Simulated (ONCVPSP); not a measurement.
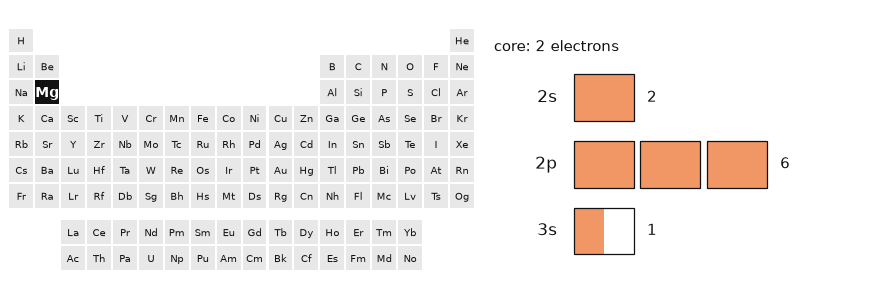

*Left, the place of magnesium in the periodic table; right, the valence shells of the reference configuration: a box for each of the 2l + 1 orbitals, shaded by the share of the shell that is filled, with the electron count at the right. The shells are those of the unaltered input.*

**Pseudopotential generation, with input and output: Mg**

System: magnesium (Mg, Z = 12), core [He], reference valence 2s2 2p6 3s1 (an ion of charge +1), valence charge 10. (This line and the method describe the unaltered input from which the odd one was made.)
Method: ONCV potential, LDA (Perdew-Wang 92), scalar-relativistic, made with ONCVPSP 4.0.1.

## Input
```
# ATOM AND REFERENCE CONFIGURATION
# atsym  z   nc   nv     iexc    psfile
  Mg 12.00    1    3  -001012      upf
#
#   n    l    f
    1    0    2.00
    2    0    2.00
    2    1    6.00
    3    0    1.00
#
# PSEUDOPOTENTIAL AND OPTIMIZATION
# lmax
    2
#
#   l,   rc,      ep,       ncon, nbas, qcut
    0    1.25    0.00    5   10   10.80
    1    0.60    0.00    6    8   12.80
    2    0.95    0.31    3    6   11.10
#
# LOCAL POTENTIAL
# lloc, lpopt,  rc(5),   dvloc0
    4    4    0.55   -1.00
#
# VANDERBILT-KLEINMAN-BYLANDER PROJECTORs
# l, nproj, debl
    0    3    0.60
    1    1    0.70
    2    2    3.40
#
# MODEL CORE CHARGE
# icmod, fcfact, rcfact
    2    0.50    0.65
#
# LOG DERIVATIVE ANALYSIS
# epsh1, epsh2, depsh
   -5.00    5.00    0.04
#
# OUTPUT GRID
# rlmax, drl
    6.00    0.01
#
# TEST CONFIGURATIONS
# ncnf
    4
# nvcnf
#   n    l    f
    3
    2    0    2.00
    2    1    6.00
    3    0    2.00
#
    3
    2    0    2.00
    2    1    6.00
    3    0    0.00
#
    3
    2    0    2.00
    2    1    6.00
    3    0    1.50
#
    3
    2    0    1.00
    2    1    6.00
    3    0    2.00
#
```

Hardware: 1 CPU thread, shared host.

Launched with:
```bash
oncvpsp.x < Mg.dat > Mg.out
```

## Log (extracts)
```
ONCVPSP  (Optimized Norm-Conservinng Vanderbilt PSeudopotential)
scalar-relativistic version 4.0.1

ONCVPSP  (Optimized Norm-Conservinng Vanderbilt PSeudopotential)
scalar-relativistic version 4.0.1 03/01/2019

While it is not required under the terms of the GNU GPL, it is
suggested that you cite D. R. Hamann, Phys. Rev. B 88, 085117 (2013)
in any publication utilizing these pseudopotentials.

test_data: must have 3 <= ncon <= 5, l=   1
ERROR: test_data found   1 ERROR; stopping
```

## Outcome

| quantity | value |
| --- | --- |
| outcome | refused by the program |

## Diagnosis

The input is odd on purpose: ncon of l = 1 set to 6. The generator stopped with the message “test_data: must have 3 <= ncon <= 5, l= 1”.

Timing: the ONCVPSP run behind this lasted 0.01 s of wall time on one thread (processor not recorded).
